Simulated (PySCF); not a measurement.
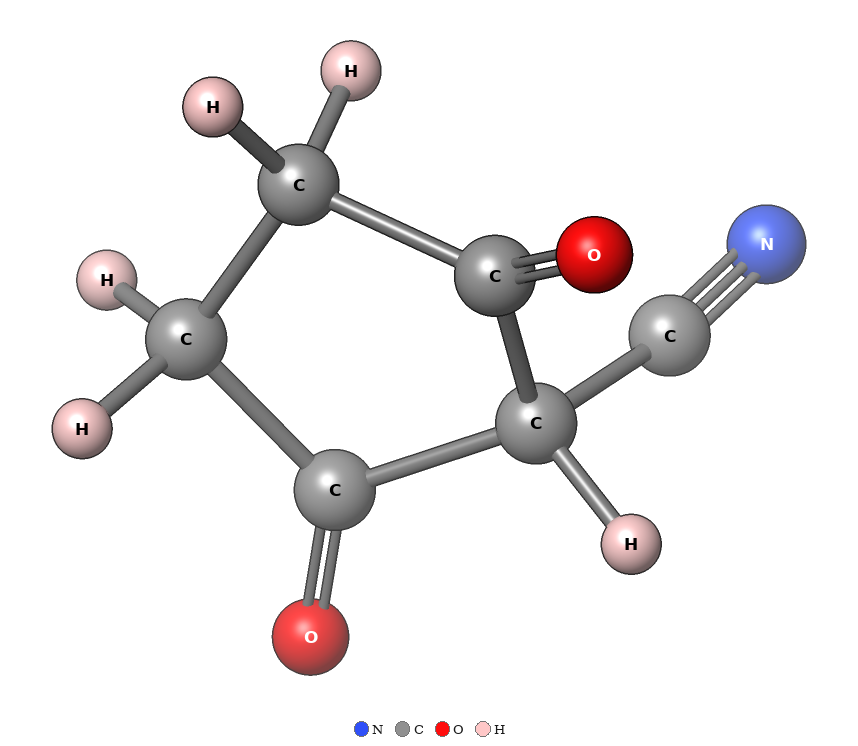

Orthographic view. Atoms fade into the background with distance from the viewer. Geometry: a frame of a GFN2-xTB molecular-dynamics simulation, not a minimum.

**Write the InChI string.**

InChI=1S/C6H5NO2/c7-3-4-5(8)1-2-6(4)9/h4H,1-2H2

The PBE0/pcSseg-1 NMR shielding run behind this (14 atoms in its input) needed 29 s of wall time on one thread of Arm Neoverse V1, with a peak memory of 0.79 GiB. The host was shared with other jobs.
